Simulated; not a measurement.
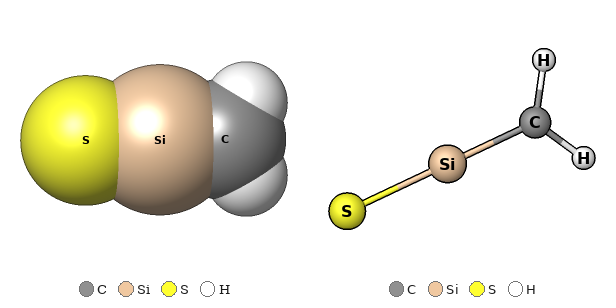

The same structure drawn twice, from different directions.

The computed structure is the end point of a PBE-D4/def2-SVP optimisation. No frequency run is at hand to confirm it as a minimum.

What does the picture show?

It has 5 atoms: 1 carbon, 2 hydrogen, 1 sulfur and 1 silicon (CH2SSi). All atoms lie on one plane. Coordination: 1 C trigonal planar; 1 Si linear.

The run behind this (5 atoms in its input) needed 8 s (wall time) on 2 threads of Arm Neoverse V1. The host was shared, so the time is rough. The program was a development build.
